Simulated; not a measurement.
# Band structure of honeycomb SbBi monolayer

Honeycomb SbBi monolayer, a = 4.178 Å in the plane. These bands were taken from a PBE calculation by the program (a plane-wave cutoff of 420 eV and 12 × 12 × 1 k-points). Zero is the top of the valence band.

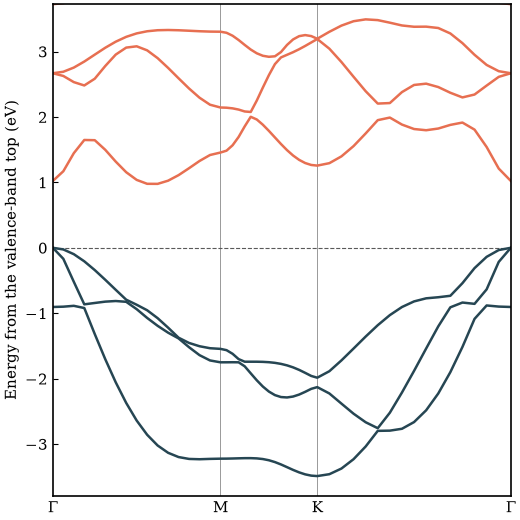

Along this path the valence-band top lies at Γ and the conduction-band bottom between M and Γ (about 37 % of the way from M). The gap between them is 0.98 eV and indirect; the smallest vertical gap is 1.02 eV, at Γ. The uppermost set of filled bands, three in number, spans 3.5 eV on these lines. Gaps from PBE tend to fall short of measured ones, often by a third or more. Spin–orbit coupling is left out.

| point | highest filled (eV) | lowest empty (eV) | difference (eV) |
| --- | --- | --- | --- |
| Γ | 0.00 | 1.02 | 1.02 |
| M | −1.55 | 1.46 | 3.00 |
| K | −1.99 | 1.26 | 3.24 |

Run time: 51 s on 2 threads of Arm Neoverse N1, shared host (SCF, bands and DOS, PBE-D3(BJ), BiSb, 2 atoms, k-mesh 12×12×1, cutoff 420 eV).
